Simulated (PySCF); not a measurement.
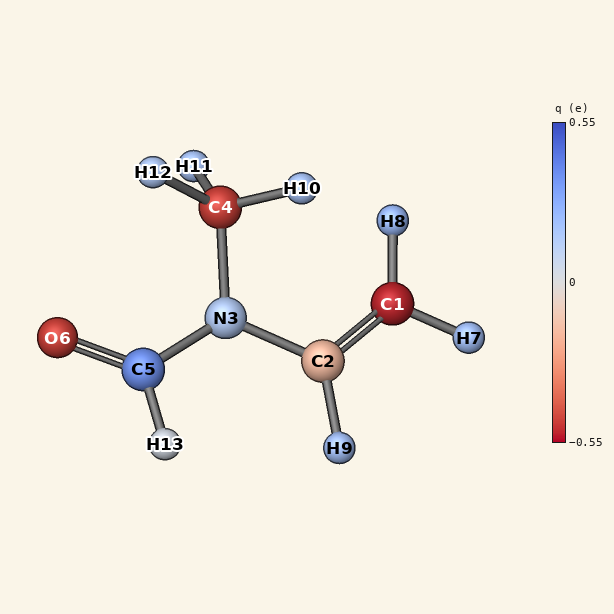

Atoms are coloured by their ESP-fitted charges. Geometry: a distorted geometry made from a computed GFN2-xTB structure, not a minimum. Properties computed with PBE0/pcSseg-1, gas phase (PySCF 2.14.0).

Which atom carries the highest charge (most positive or least negative)?

Answer. C5 (0.35 e).

And the lowest?

Answer. C1 (−0.52 e).

List the ESP-fitted charges.

```
atom  value (e)
  C1      −0.52
  C2      −0.16
  N3       0.14
  C4      −0.47
  C5       0.35
  O6      −0.47
  H7       0.19
  H8       0.21
  H9       0.19
 H10       0.17
 H11       0.17
 H12       0.15
 H13       0.03
```

The PBE0/pcSseg-1 NMR shielding run behind this (13 atoms in its input) took 9.4 s on one thread of Intel Xeon 6975P-C, with a peak memory of 0.65 GiB. The host was shared with other jobs.
